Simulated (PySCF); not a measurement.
```xyz
17

Si    3.1103    1.0781    1.0338
O     1.7459    0.3517    0.5170
C     1.5285   -0.7588   -0.2053
C     0.2946   -1.1874   -0.4982
C    -0.9162   -0.5369   -0.0922
C    -2.2011   -0.9295   -0.3688
C    -3.1726   -0.0687    0.1738
C    -2.6235    0.9699    0.8576
S    -0.9053    0.9196    0.8543
H     3.8678    0.1655    1.8940
H     3.9485    1.4465   -0.1100
H     2.5208    2.2059    1.7303
H     2.4032   -1.2992   -0.5454
H     0.1832   -2.0871   -1.0839
H    -2.4322   -1.8093   -0.9430
H    -4.2321   -0.2165    0.0597
H    -3.1270    1.7683    1.3659
```

Geometry: GFN2-xTB.

Level of theory: PySCF, PBE0/pcSseg-1, SCF density, gas phase, non-relativistic.

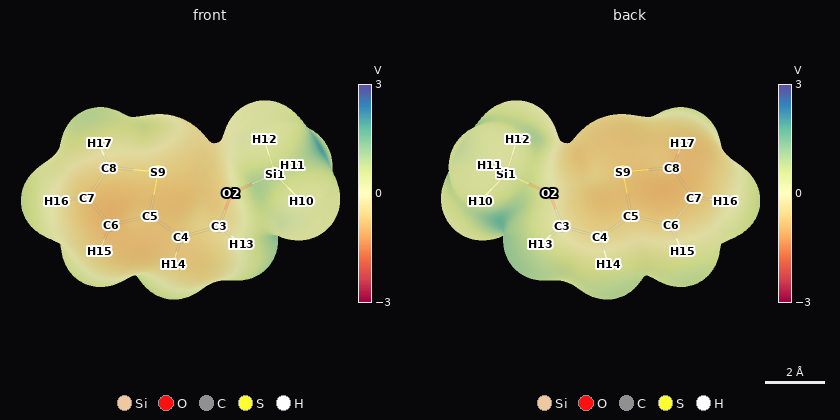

C6H8OSSi (SMILES [SiH3]O/C=C\c1cccs1). The electrostatic potential painted on the density surface at 0.002 e/bohr³, seen from the front and from behind; the colour scale runs from red (negative) to blue (positive).

Describe the electrostatic potential map.

Answer. The most negative region (about −0.9 V, or −21 kcal/mol for a unit charge) lies over the π face of C5, C6, C7 and C8, the most positive (about +2.0 V, or +46 kcal/mol for a unit charge) over Si1.

The PBE0/pcSseg-1 NMR shielding run behind this (17 atoms in its input) took 85 s (wall time) on one thread of Arm Neoverse N1, with a peak memory of 0.93 GiB. The host was shared with other jobs, which can slow a run.
